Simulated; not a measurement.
CH₃BCl₂O: several calculations on one system

Part 1: Relaxation

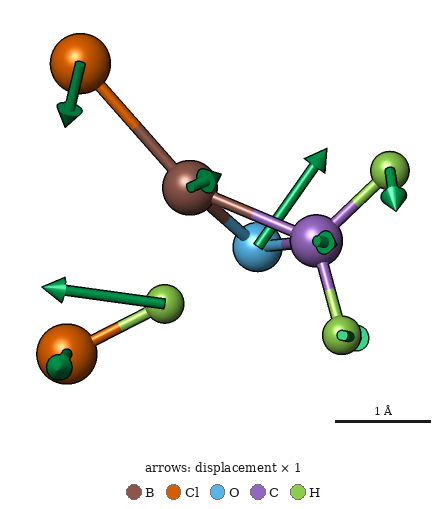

A relaxation of CH3BCl2O (started from a transition state, displaced along its imaginary mode). The starting structure is drawn; green arrows show the displacements, at their true length. The two geometries are superimposed by the best rigid fit.

Style: ball-and-stick. Shown at a tilt.

Method: RKS PBE0-D4/def2-TZVP.

The input:
```yaml
crystal:
  periodic: [false, false, false]
  atoms:
    - {symbol: B, position_ang: [-0.211168, -0.447109, 0.600352]}
    - {symbol: Cl, position_ang: [1.492234, -1.289964, -1.013289]}
    - {symbol: O, position_ang: [-1.368329, -0.354694, -0.064013]}
    - {symbol: C, position_ang: [-0.457733, 0.818661, -0.166026]}
    - {symbol: H, position_ang: [1.149307, -0.234684, -0.648680]}
    - {symbol: Cl, position_ang: [0.359429, -1.225619, 2.052997]}
    - {symbol: H, position_ang: [-0.730474, 1.659870, 0.447028]}
    - {symbol: H, position_ang: [-0.233265, 1.073539, -1.208269]}
basis:
  gaussian: {orbitals: def2-TZVP}
hamiltonian: {xc: pbe0, dispersion: d4}
relax: {f_tol: 0.005, max_steps: 200}
```

Command:
```bash
dft run in.yaml --threads 4 --pin off --events-out ev --progress --plain --max-ram 9574MiB
```

Question: What did the optimiser do to the structure, and how much energy did it gain?

Answer: The largest moves after the best rigid fit, 1.34 Å, are those of Cl2 and H5. By element the largest moves are H 1.34 Å, Cl 1.32 Å, O 1.28 Å, B 0.48 Å, C 0.35 Å. Near-neighbour distances that change, for instance: B1–Cl2 2.493 → 3.912 Å, Cl2–H5 1.168 → 1.284 Å, O3–C4 1.489 → 1.521 Å, B1–Cl6 1.744 → 1.723 Å. Among the angles between lasting bonds that change: B1–C4–H8 130.4° → 122.2°, C4–B1–Cl6 148.9° → 156.9°, B1–C4–H7 114.2° → 122.2°. After 41 accepted moves (49 points after the start) the energy has fallen by 20.5 kcal/mol. Largest force component: 5.4 eV/Å at the start, 0.0031 eV/Å at the end. The line search rejected the trial steps at points 8, 15, 17, 30, 31, 34, 37, 38 of the run, counted from 0. The run took 2.2 min on 4 threads of Arm Neoverse V2, on a shared host.

Part 2: Relaxation

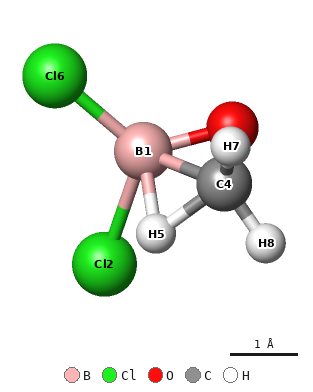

This is the input geometry for a relaxation of CH₃BCl₂O (started from a transition state, displaced along its imaginary mode). Style: ball-and-stick. Shown at a tilt.

Computed with an electronic-structure code, RKS PBE0-D4/def2-TZVP.

Input file:
```yaml
crystal:
  periodic: [false, false, false]
  atoms:
    - {symbol: B, position_ang: [0.005495, -0.735879, 0.382058]}
    - {symbol: Cl, position_ang: [1.333967, -1.423419, -0.885098]}
    - {symbol: O, position_ang: [-1.230610, -0.347566, -0.096175]}
    - {symbol: C, position_ang: [-0.369817, 0.783914, -0.247911]}
    - {symbol: H, position_ang: [0.786673, 0.173611, -0.400102]}
    - {symbol: Cl, position_ang: [0.350458, -1.156269, 2.060127]}
    - {symbol: H, position_ang: [-0.591224, 1.592461, 0.468392]}
    - {symbol: H, position_ang: [-0.284943, 1.113146, -1.281192]}
basis:
  gaussian: {orbitals: def2-TZVP}
hamiltonian: {xc: pbe0, dispersion: d4}
relax: {f_tol: 0.005, max_steps: 200}
```

Run as
```bash
dft run in.yaml --threads 4 --pin off --events-out ev --progress --plain --max-ram 9574MiB
```

**What does the optimiser find from here?**

The energy falls by 2.660 eV in 32 accepted moves (38 points after the start). The largest force component goes from 2 to 0.0025 eV/Å. The line search rejected the trial steps at points 15, 17, 23, 24, 32, 37 of the run, counted from 0. The forces were under the threshold at step 33 (counted from 0), but the run went on from there. The atom that moves furthest after the best rigid fit is O3 (1.19 Å). Largest moves by element: O 1.19 Å, H 1.15 Å, Cl 1.09 Å, B 0.48 Å, C 0.33 Å. Some distances before and after: B1–H5 1.431 → 2.761 Å, Cl2–H5 1.756 → 3.005 Å, B1–C4 1.687 → 2.426 Å, C4–H5 1.316 → 1.091 Å. Bonds break, among them: B1–H5 (1.43 → 2.76 Å). Among the angles between lasting bonds that change: B1–O3–C4 73.8° → 123.6°, H5–C4–H8 87.8° → 109.1°, H5–C4–H7 126.3° → 109.7°. Among other motions, torsion angles change about B1–O3 by about 75°, O3–C4 by about 75°.

The structure at the end:

```xyz
8

B     0.1944   -1.1140    0.6149
Cl    1.1924   -1.6681   -0.7266
O    -0.3831    0.0866    0.6252
C    -0.2563    1.0295   -0.4283
H     0.7893    1.3057   -0.5749
Cl   -0.0542   -2.1694    1.9895
H    -0.8306    1.9078   -0.1394
H    -0.6519    0.6218   -1.3603
```

The end point in the same view:

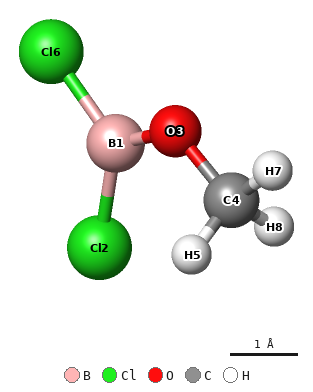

Part 3: Reaction

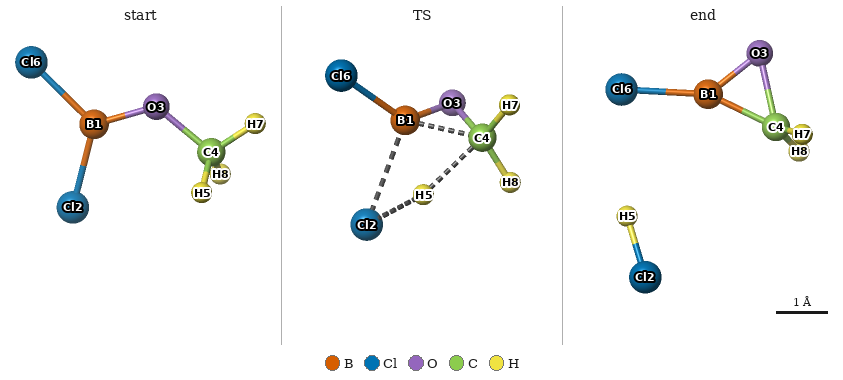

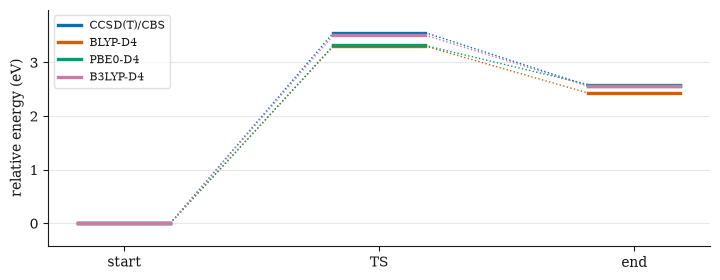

A reaction step of CH3BCl2O, with its energy diagram. The picture is a ball-and-stick view, seen at a tilt. Dashed sticks mark bonds that form or break.

Stationary points at PBE0-D4/def2-TZVP, single-point energies with CCSD(T)/CBS, BLYP-D4, PBE0-D4, B3LYP-D4 (def2-TZVPP where no basis is named). The energies are electronic, without zero-point or thermal terms, and both ends are the minima reached downhill from the saddle, with any fragments still in contact. CCSD(T)/CBS stands for a frozen-core estimate: MP2 correlation extrapolated from def2-TZVPP and def2-QZVPP, CCSD(T) minus MP2 from the smaller set.

Describe the step and its energetics.

Answer. Counted by bonded pieces, the start holds CH₃BCl₂O and the end holds CH₂BClO + HCl. From the start over the saddle to the end, bonds form: B1–C4 (2.43 → 1.59 → 1.50 Å), Cl2–H5 (3.00 → 1.46 → 1.28 Å). Bonds break: B1–Cl2 (1.76 → 2.23 → 3.91 Å), C4–H5 (1.09 → 1.64 → 3.48 Å). The saddle has one imaginary mode, 842i cm⁻¹. With CCSD(T)/CBS the barrier is 3.56 eV from the start and 0.99 eV from the end, and the end lies 2.57 eV above the start. By Pauling bond orders of the changing bonds the saddle lies closer to the end, the higher end, as Hammond's postulate suggests.

```
      level  barrier from the start (eV)  barrier from the end (eV)  the end less the start (eV)
CCSD(T)/CBS                         3.56                       0.99                         2.57
    BLYP-D4                         3.30                       0.88                         2.43
    PBE0-D4                         3.32                       0.73                         2.59
   B3LYP-D4                         3.51                       0.95                         2.55
```

Against CCSD(T)/CBS, B3LYP-D4 comes closest on the barrier from the start (−0.05 eV) and BLYP-D4 misses most (−0.25 eV).
